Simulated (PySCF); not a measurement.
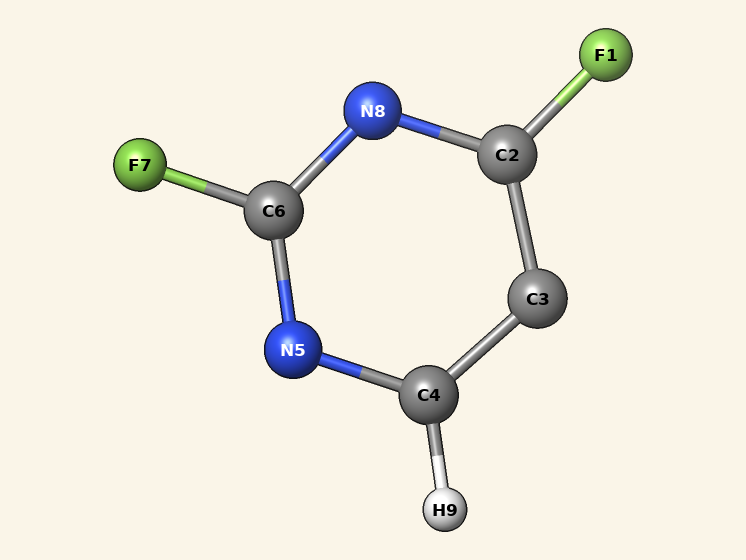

Charge 0, doublet. The computed structure is the end point of a GFN2-xTB optimisation. No frequency run is at hand to confirm it as a minimum. Level of theory: UKS B3LYP, pcH-1 on C F H N, non-relativistic (PySCF 2.14.0). Fermi-contact and spin-dipolar terms alone, no spin-orbit part.

Which nucleus has the largest dipolar (anisotropic) hyperfine coupling?

Answer. 13C at C3: principal values −77.6, −61.1, 138.7 MHz.

List the isotropic and dipolar parts for the nuclei with the largest dipolar parts, one of each equivalent set.

```tsv
atom	isotope	a_iso (MHz)	dipolar part (MHz)
C3	13C	431.1	−77.6, −61.1, 138.7
F7	19F	34.0	−27.3, −0.4, 27.7
F1	19F	−6.8	−24.9, 1.6, 23.3
C2	13C	−3.0	−14.2, −5.3, 19.5
C4	13C	20.8	−12.7, −0.9, 13.6
H9	1H	31.8	−6.3, −5.0, 11.4
N8	14N	0.7	−5.0, −2.8, 7.9
C6	13C	−1.5	−7.7, 2.1, 5.6
```

Timing: the PySCF run behind this (9 atoms in its input) took 33 s of wall time on one thread of Arm Neoverse V2, with a peak memory of 0.74 GiB. The host was shared with other jobs.
